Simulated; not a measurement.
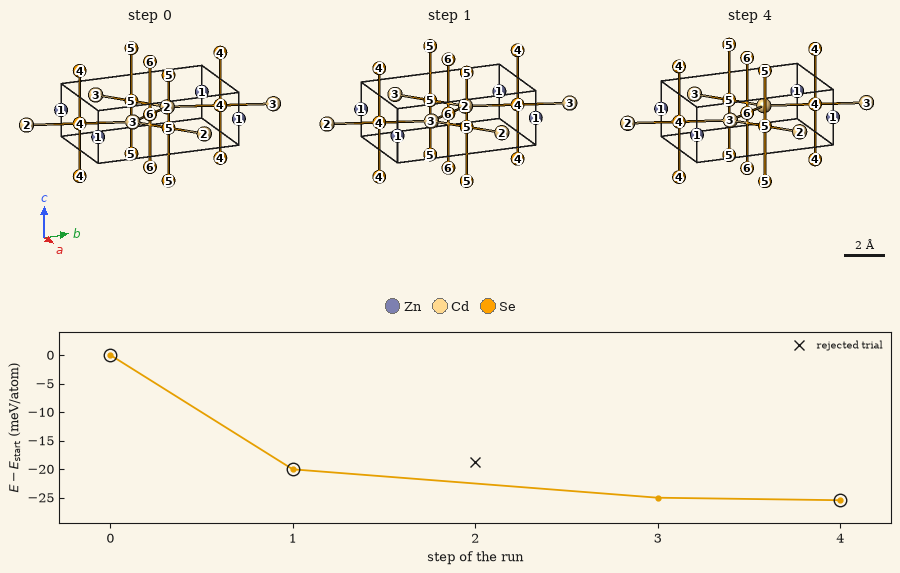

Frames of a relaxation of a crystal of ZnCd$_{2}$Se$_{3}$ (a generated structure, set up in P6/mmm), marked on the history of the run. Style: ball-and-stick. Shown: the cell of the calculation, slightly off an axis.

The calculation used an electronic-structure code, DFT PBE, scalar-relativistic, plane waves, PAW.

Input file:
```yaml
crystal:
  lattice:
    - [9.583437607, 0.0, 0.0]
    - [-4.7917188035, 8.2995004232, 0.0]
    - [0.0, 0.0, 2.7216867097]
  atoms:
    - { symbol: Zn, position: [0.0, 0.0, 0.5] }
    - { symbol: Cd, position: [0.3333333333, 0.6666666667, 0.5] }
    - { symbol: Cd, position: [0.6666666667, 0.3333333333, 0.5] }
    - { symbol: Se, position: [0.5, 0.0, 0.5] }
    - { symbol: Se, position: [0.0, 0.5, 0.5] }
    - { symbol: Se, position: [0.5, 0.5, 0.5] }
basis:
  ecutwfc: 420
kpoints:
  mp_grid: { grid: [6, 6, 14] }
hamiltonian:
  xc: pbe
scf:
  occupations: { method: gaussian, width: 0.1 }
output:
  forces: true
  stress: true
  eigenvalues: true
  write_density: true
  write_potential: true
  elf: true
  volumetric_format: npy
relax:
  adjacent_minimum: "off"
  f_tol: 0.01
  max_steps: 80
  cell: { stress_tol: 0.05 }
```

Command:
```bash
dft run input.yaml --threads 1 --pin off --max-ram 2560MiB --backend cpu --events-out ev --progress --plain --runs-dir out
```

> Describe the path.

The run was cut off at its time limit before the relaxation converged, so the last structure is only a point on the way. After 3 accepted moves (4 points after the start) the energy has fallen by 25.5 meV per atom. All forces vanish by symmetry, so only the cell relaxes. The pressure goes from 0.36 to 0.04 GPa. The line search rejected the trial step at point 2 of the run. No atom moves by more than 0.005 Å relative to the cell. The volume changes by −1.8 %, with a = b 9.583 → 9.271 Å (−3.3 %), c 2.722 → 2.855 Å (+4.9 %). Near-neighbour distances that change, for instance: Se4–Se4 2.722 → 2.855 Å, Cd2–Cd2 2.722 → 2.855 Å, Cd2–Se4 2.766 → 2.676 Å. The space group stays P6/mmm (No. 191). The run took 9.1 min on 1 thread of Intel(R) Xeon(R) Processor @ 2.50GHz (Skylake/Cascade Lake), on a shared host, peak memory 0.86 GiB. From step 0 to 1: volume −0.6 %, energy −20.0 meV per atom. From step 1 to 4: volume −1.2 %, energy −5.4 meV per atom.

```tsv
step	E − E(0), meV/atom	pressure, GPa	volume, Å³/atom	note
0	0.00	0.36	36.079	
1	-20.05	-0.03	35.850	
2	-18.77	1.09	34.077	rejected
3	-25.03	-0.19	35.773	
4	-25.47	0.04	35.418
```
